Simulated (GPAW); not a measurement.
Run report: GeH$_{2}$Br, property calculation

GeH$_{2}$Br, multiplicity 2, SMILES [GeH2][Br], computed with PBE/real-space grid, UKS, scalar-relativistic datasets (GPAW 26.7.0).

The geometry comes from this level: PBE0-D4/def2-TZVP.

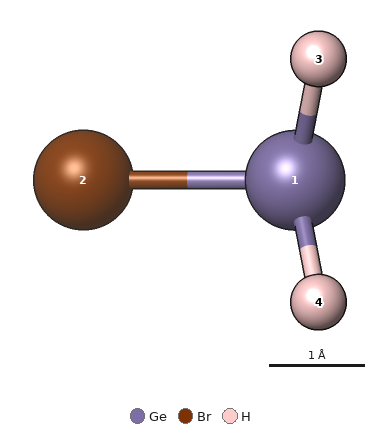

Fig. 1: The input geometry (ball-and-stick view, seen at a tilt; atoms are numbered from 1 in the order of the input). Sticks mark near contacts. Bond lengths as drawn: Br–Ge 2.31 Å and Ge–H 1.55 Å.

Input (BrGeH2.py)
```python
import numpy as np
from ase import Atoms
from ase.units import Debye
from gpaw import GPAW

molecule = Atoms("GeBrHH",
    positions=[[  0.070100,  -0.433600,  -0.287800],
               [  1.030500,   0.294100,   1.680700],
               [ -1.452500,  -0.535300,  -0.040300],
               [  0.407400,   0.614600,  -1.372800]])
molecule.center(vacuum=4.5)
molecule.set_initial_magnetic_moments([0.5, 0.5, 0.0, 0.0])

calc = GPAW(mode="fd",
            h=0.18,
            xc="PBE",
            occupations={"name": "fermi-dirac", "width": 0.0, "fixmagmom": True},
            maxiter=150,
            symmetry="off",
            txt="-")
molecule.calc = calc

energy = molecule.get_potential_energy()
print(f"Energy = {energy:.5f} eV")
forces = molecule.get_forces()
print("Forces (eV/Ang)")
for symbol, f in zip(molecule.symbols, forces):
    print(f'{symbol:2} {f[0]:9.4f} {f[1]:9.4f} {f[2]:9.4f}')
dipole = molecule.get_dipole_moment() / Debye
print(f"Dipole                  {np.linalg.norm(dipole):.3f} D")
print("Moments:", molecule.get_magnetic_moments().round(3))
```

Command:
```bash
python3 BrGeH2.py
```

The program's output
```
__  _  _
 | _ |_)|_||  |
 |__||  | ||/\| - 26.7.0

units:  Angstrom and eV
cores:  1
OpenMP: False

Versions:
  Python: 3.12.14
  ASE:    3.29.0
  Numpy:  2.5.5
  Scipy:  1.18.1
  Libxc:  7.0.0

        _gpaw.cpython-312-x86_64-linux-gnu.so

Input parameters:
  mode=FD(),
  h=0.18,
  maxiter=150,
  occupations=Occupations(name='fermi-dirac', width=0.0, fixmagmom=True),
  symmetry=Symmetry(point_group=False, time_reversal=False),
  xc=XC(name='PBE')

Diagonalizing LCAO Hamiltonian
Converting LCAO to fd mode
       .---------------------------.
      /|                           |
     / |                           |
    /  |                           |
   /   |                           |
  /    |                           |
 *     |                           |
 |     |                           |
 |     |             Br            |
 |     |                           |
 |     |                           |
 |     |       H  Ge               |
 |     |            H              |
 |     |                           |
 |     |                           |
 |     .---------------------------.
 |    /                           /
 |   /                           /
 |  /                           /
 | /                           /
 |/                           /
 *---------------------------*

Atoms  # Å, Bohr magnetons
|   | symbol |        x |        y |        z |    initial magnetic moments |
|---|--------|----------|----------|----------|-----------------------------|
| 0 |     Ge | 6.022600 | 4.601700 | 5.585000 | ( 0.0000,  0.0000,  0.5000) |
| 1 |     Br | 6.983000 | 5.329400 | 7.553500 | ( 0.0000,  0.0000,  0.5000) |
| 2 |      H | 4.500000 | 4.500000 | 5.832500 | ( 0.0000,  0.0000,  0.0000) |
| 3 |      H | 6.359900 | 5.649900 | 4.500000 | ( 0.0000,  0.0000,  0.0000) |

Unit cell  # Å
| periodic |         x |         y |         z |   lengths |    angles |
|----------|-----------|-----------|-----------|-----------|-----------|
|       no | 11.483000 |  0.000000 |  0.000000 | 11.483000 | 90.000000 |
|       no |  0.000000 | 10.149900 |  0.000000 | 10.149900 | 90.000000 |
|       no |  0.000000 |  0.000000 | 12.053500 | 12.053500 | 90.000000 |

Number of symmetries: 1
Symmetry operations  # r_c * U_cc + t_c -> r_c
|   | kind |            matrix            |
|---|------|------------------------------|
| 0 |  E   |  1, 0, 0,  0, 1, 0,  0, 0, 1 |

BZ-sampling:
  Number of BZ points: 1
  Number of IBZ points: 1

  Monkhorst-Pack size: [1, 1, 1]
  Monkhorst-Pack shift: [0, 0, 0]

K-points  # in reciprocal-cell coordinates
|   |                                coordinates |     weight |
|---|--------------------------------------------|------------|
| 0 | (  0.00000000,   0.00000000,   0.00000000) | 1.00000000 |

Uniform wave function grid shape: (np.int64(63), np.int64(55), np.int64(67))
Spin-components: 2 (collinear spins)
Bands:           10
Projectors:      16
Spin-degeneracy: 1
Datatype:        float64

  Storage: CPU
  Wave functions: 37_144_800 bytes (37_144_800 per core)

Parallelization:
  kpt:    1
  domain: 1
  band:   1

Density:
  Valence electrons: 13.0
  Components: 2
  Grid points: [64 56 68]
  Charge: 0.0  # |e|

Potential:
  Grid points: [64 56 68]

species:
  Ge:
    name:    Germanium
    Z:       32.0
    valence: 4
    core:    28
    charge:  0.0  # [|e|]
    file:    Ge.PBE.gz
    compensation charges:
      type: gauss
      rc: 0.32  # [Å]
      lmax: 2
    cutoffs:
      filter: 1.77  # [Å]
      core: 3.42  # [Å]
    projectors
    | kind |    occ | energy [eV] | rcut [Å] |
    |------|--------|-------------|----------|
    |   4s |  2.000 |     -11.726 |    1.005 |
    |   4p |  2.000 |      -3.896 |    1.005 |
    |    s |        |      15.485 |    1.005 |
    |    p |        |      23.315 |    1.005 |
    |    d |        |       0.000 |    1.005 |

    Using partial waves for Ge as LCAO basis

  Br:
    name:    Bromine
    Z:       35.0
    valence: 7
    core:    28
    charge:  0.0  # [|e|]
    file:    Br.PBE.gz
    compensation charges:
      type: gauss
      rc: 0.35  # [Å]
      lmax: 2
    cutoffs:
      filter: 1.98  # [Å]
      core: 2.38  # [Å]
    projectors
    | kind |    occ | energy [eV] | rcut [Å] |
    |------|--------|-------------|----------|
    |   4s |  2.000 |     -20.121 |    1.111 |
    |   4p |  5.000 |      -7.861 |    1.111 |
    |    s |        |       7.091 |    1.111 |
    |    p |        |      19.351 |    1.111 |
    |    d |        |       0.000 |    1.111 |

    Using partial waves for Br as LCAO basis

  H:
    name:    Hydrogen
    Z:       1.0
    valence: 1
    core:    0
    charge:  0.0  # [|e|]
    file:    H.PBE.gz
    compensation charges:
      type: gauss
      rc: 0.15  # [Å]
      lmax: 2
    cutoffs:
      filter: 0.85  # [Å]
      core: 0.53  # [Å]
    projectors
    | kind |    occ | energy [eV] | rcut [Å] |
    |------|--------|-------------|----------|
    |   1s |  1.000 |      -6.494 |    0.476 |
    |    s |        |      20.717 |    0.476 |
    |    p |        |       0.000 |    0.476 |

    Using partial waves for H as LCAO basis

Reference energy: -128024.865906  # eV

eigensolver:
  PPCG
  Converge bands: occupied
  niter=2

density mixing:
  MSR1-Mixer
  Pratt-step length: 0.05
  Maximum mixing coefficient: 0.75
  Old densities: 10
  SVD Regularization: 0.005
  Good broyden scale: 1.0
  Trust region scale: 1.0
  Backstep threshold: 4.0
  History deletion threshold: 6.0
  Fourier metric: weight=20.0, sigma=0.015

occupation numbers:
  Fixed magnetic moment: 1.000
  # Zero width

FastPoissonSolver using
    Stencil: 6*3+1=19 point O(h^6) finite-difference Laplacian
    FFT axes: []
    FST axes: [np.int64(1), np.int64(0), np.int64(2)]

xc functional:
  name: PBE with 2 nearest neighbor stencil
interpolation: tri-quintic # 5. degree polynomial

Initialization done in: 4.061 s

convergence criteria:
- Maximum [total energy] change in last 3 cyles: 0.0005 eV / valence electron
- Maximum integral of absolute [dens]ity change: 0.0001 electrons / valence electron
- Maximum integral of absolute [eigenst]ate change: 4e-08 eV^2 / valence electron
maximum number of iterations: 150

SCF iterations
|iter     |     time |      energy | eigst |  dens |  magmom |
|---------|----------|-------------|-------|-------|---------|
|iter:   1| 00:00:06 |  -12.221968 | +0.75 |       |  +0.9923|
|iter:   2| 00:00:09 |  -12.199883 | -0.44 | -0.67 |  +0.9927|
|iter:   3| 00:00:14 |  -11.941873 | -0.09 | -0.70 |  +0.9980|
|iter:   4| 00:00:19 |  -11.941829 | -0.51 | -1.19 |  +0.9992|
|iter:   5| 00:00:22 |  -11.944656c| -1.52 | -1.58 |  +0.9996|
|iter:   6| 00:00:26 |  -11.947103c| -2.29 | -1.84 |  +0.9999|
|iter:   7| 00:00:29 |  -11.947561c| -2.95 | -2.29 |  +1.0000|
|iter:   8| 00:00:32 |  -11.947585c| -3.89 | -2.96 |  +1.0000|
|iter:   9| 00:00:35 |  -11.947588c| -4.68 | -3.48 |  +1.0000|
|iter:  10| 00:00:39 |  -11.947589c| -5.27 | -3.84 |  +1.0000|
|iter:  11| 00:00:42 |  -11.947589c| -6.12 | -4.48c|  +1.0000|
|iter:  12| 00:00:46 |  -11.947589c| -6.68 | -4.72c|  +1.0000|
|iter:  13| 00:00:49 |  -11.947589c| -7.34 | -5.22c|  +1.0000|
|iter:  14| 00:00:52 |  -11.947589c| -7.69c| -5.59c|  +1.0000|

Converged in 14 steps
SCF loop duration: 47.624 s (3.402 s/step)
Energy contributions relative to reference atoms: (reference = -128024.865906)

Energy contributions:
  Kinetic:          21.694034
  Coulomb:         -21.967612
  Zero:              0.002980
  External:          0.000000
  Xc:              -11.676991
  Entropy:           0.000000
  Spinorbit:         0.000000
  ----------------------------
  Free energy:     -11.947589
  Extrapolated:    -11.947589

dipole moment: (-0.135946, -0.091301, -0.266625)  # |e|*Ang

Total magnetic moment: (0.000000, 0.000000, 1.000000)

Local magnetic moments
|        x |        y |        z |
|----------|----------|----------|
| 0.000000 | 0.000000 | 0.208081 |  # Ge   0
| 0.000000 | 0.000000 | 0.084757 |  # Br   1
| 0.000000 | 0.000000 | 0.023251 |  # H    2
| 0.000000 | 0.000000 | 0.023288 |  # H    3

Fermi levels: -3.045, -4.904
Eigenvalues  # (at kpt = [0.000, 0.000, 0.000])
| band index |      eig [eV] | occ [0-1] |      eig [eV] | occ [0-1] |
|------------|---------------|-----------|---------------|-----------|
|          0 |       -20.038 |     1.000 |       -19.930 |     1.000 |
|          1 |       -14.058 |     1.000 |       -13.649 |     1.000 |
|          2 |        -9.273 |     1.000 |        -9.010 |     1.000 |
|          3 |        -9.075 |     1.000 |        -8.892 |     1.000 |
|          4 |        -7.741 |     1.000 |        -7.503 |     1.000 |
|          5 |        -7.155 |     1.000 |        -7.077 |     1.000 |
|          6 |        -5.492 |     1.000 |        -4.317 |     0.000 |
|          7 |        -1.772 |     0.000 |        -1.495 |     0.000 |
|          8 |        -0.719 |     0.000 |        -0.505 |     0.000 |
|          9 |         0.116 |     0.000 |         0.545 |     0.000 |

Gap: 2.546 eV
Transition (v -> c):
  (s=1, k=0, n=6, [0.00, 0.00, 0.00]) -> (s=0, k=0, n=7, [0.00, 0.00, 0.00])
No difference between direct/indirect transitions
vacuum-level: 0.000  # V
Energy = -11.94759 eV

Forces  # eV/Ang
|        x |        y |        z |
|----------|----------|----------|
|  0.10567 | -0.36541 | -0.15726 |  # Ge   0
|  0.13065 |  0.12638 |  0.29350 |  # Br   1
| -0.31876 |  0.00765 |  0.06222 |  # H    2
|  0.05956 |  0.24291 | -0.21125 |  # H    3

Force computation time: 0.131  # s
Forces (eV/Ang)
Ge    0.1057   -0.3654   -0.1573
Br    0.1306    0.1264    0.2935
H    -0.3188    0.0077    0.0622
H     0.0596    0.2429   -0.2112
Dipole                  1.503 D
Moments: [0.208 0.085 0.023 0.023]
```

Key numbers

```json
{"quantity": "outcome", "value": "converged"}
{"quantity": "energy relative to the program's reference atoms", "value": "−11.9476 eV"}
{"quantity": "largest force", "value": "0.412 eV/Å"}
{"quantity": "dipole moment", "value": "1.50 D"}
{"quantity": "hardware", "value": "1 thread of Intel Xeon @ 2.50GHz (Skylake/Cascade Lake), 12 GiB of memory available, shared host"}
{"quantity": "wall time", "value": "53 s"}
{"quantity": "peak memory", "value": "0.79 GiB"}
```
